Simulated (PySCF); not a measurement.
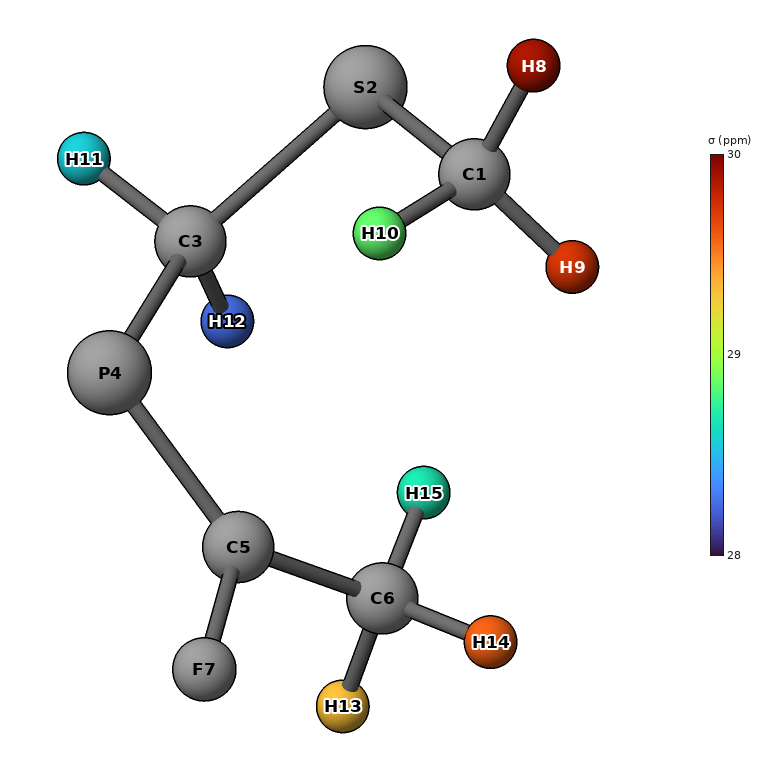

Atoms are coloured by their isotropic NMR shieldings (H only, the others grey). Geometry: an image of a reaction path computed with GFN2-xTB, not a minimum. Level of theory: GIAO PBE0/pcSseg-1 NMR shielding, non-relativistic, gas phase (PySCF 2.14.0).

**Which H atom is the most shielded (lowest chemical shift)?**

H8 (29.87 ppm).

**Which H atom is the least shielded (highest chemical shift)?**

H12 (28.26 ppm).

**How wide is the range of H shifts?**

1.61 ppm.

List the isotropic NMR shieldings of the H atoms.

```
atom  σ (ppm)
  H8    29.87
  H9    29.72
 H10    28.86
 H11    28.57
 H12    28.26
 H13    29.32
 H14    29.58
 H15    28.69
```

Cost: the PBE0/pcSseg-1 NMR shielding run behind this (15 atoms in its input) took 27 s (wall time) on one thread (processor not recorded).
